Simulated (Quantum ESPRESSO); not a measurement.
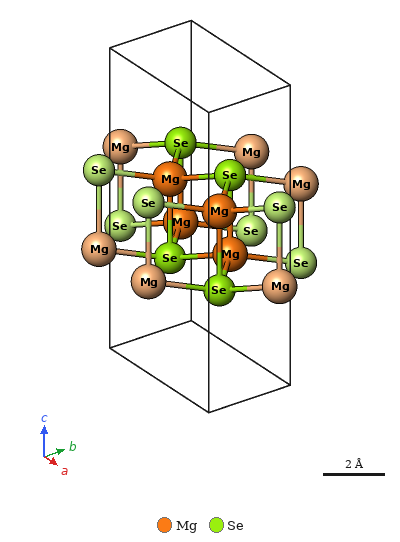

**Figure 1.** The structure (ball-and-stick view of the 2 × 1 repeat of the cell, with the vacuum cut short, seen slightly off an axis; neighbours outside the cell are drawn fainter). An atom can appear more than once, as a periodic image. Near neighbours in the periodic cell (some may lie outside the picture): Mg has 4 Se at 2.58 to 2.70 Å; Se has 4 Mg at 2.58 to 2.70 Å.

Workfunction calculation, with input and output: MgSe

- system: MgSe (4 atoms in the cell)
- method: Kohn-Sham DFT of a periodic cell, PBE, SSSP 1.3 efficiency PBE (Quantum ESPRESSO 7.5)

**Input file**
```
&CONTROL
  calculation = 'scf'
  prefix = 'pwscf'
  outdir = './tmp'
  pseudo_dir = './pseudo'
  tprnfor = .true.
  disk_io = 'low'
/
&SYSTEM
  ibrav = 0
  celldm(1) = 8
  nat = 4
  ntyp = 2
  ecutwfc = 55
  ecutrho = 440
  nbnd = 14
  occupations = 'smearing'
  smearing = 'fd'
  degauss = 0.00367493
/
&ELECTRONS
  conv_thr = 4d-09
  electron_maxstep = 150
  mixing_beta = 0.3
  mixing_mode = 'local-TF'
/
ATOMIC_SPECIES
Mg    24.3050 Mg.pbe-n-kjpaw_psl.0.3.0.UPF
Se    78.9710 Se_pbe_v1.uspp.F.UPF
CELL_PARAMETERS alat
  1.0310983518525   0.0000000000000  -0.0000000000000
 -0.5155479948474   0.8929570099847  -0.0000000000000
 -0.0000000000000  -0.0000000000000   7.4201277362259
ATOMIC_POSITIONS crystal
Mg     0.3333300000    0.6666700000    0.2524100000
Mg     0.6666700000    0.3333300000    0.3206100000
Se     0.6666700000    0.3333300000    0.2346900000
Se     0.3333300000    0.6666700000    0.3383300000
K_POINTS automatic
7 7 1 0 0 0
```

Run on 1 thread of Arm Neoverse V2, 24 GiB of memory available, shared host.

Run as:
```bash
OMP_NUM_THREADS=1 pw.x -in pw.in > pw.out
```

**The program's output**
```
This program is part of the open-source Quantum ESPRESSO suite
     for quantum simulation of materials; please cite
         "P. Giannozzi et al., J. Phys.:Condens. Matter 21 395502 (2009);
         "P. Giannozzi et al., J. Phys.:Condens. Matter 29 465901 (2017);
         "P. Giannozzi et al., J. Chem. Phys. 152 154105 (2020);
          URL
     in publications or presentations arising from this work. More details at

     file Mg.pbe-n-kjpaw_psl.0.3.0.UPF: wavefunction(s)  3S renormalized
     Message from routine setup:
     using ibrav=0 with symmetry is DISCOURAGED, use correct ibrav instead

 %%%%%%%%%%%%%%%%%%%%%%%%%%%%%%%%%%%%%%%%%%%%%%%%%%%%%%%%%%%%%%%%%%%%%%%%%%%%%%
     Error in routine d_matrix (2):
     D_S (l=2) for this symmetry operation is not orthogonal
 %%%%%%%%%%%%%%%%%%%%%%%%%%%%%%%%%%%%%%%%%%%%%%%%%%%%%%%%%%%%%%%%%%%%%%%%%%%%%%

     stopping ...
```

**Outcome**

```csv
quantity,value
outcome,refused by the program
```

**Diagnosis**

The program refused the input: “d_matrix (2): D_S (l=2) for this symmetry operation is not orthogonal”

Cost: the Quantum ESPRESSO run behind this lasted 0.11 s of wall time on one thread of Arm Neoverse V2. The machine was shared with other jobs, which can slow a run.
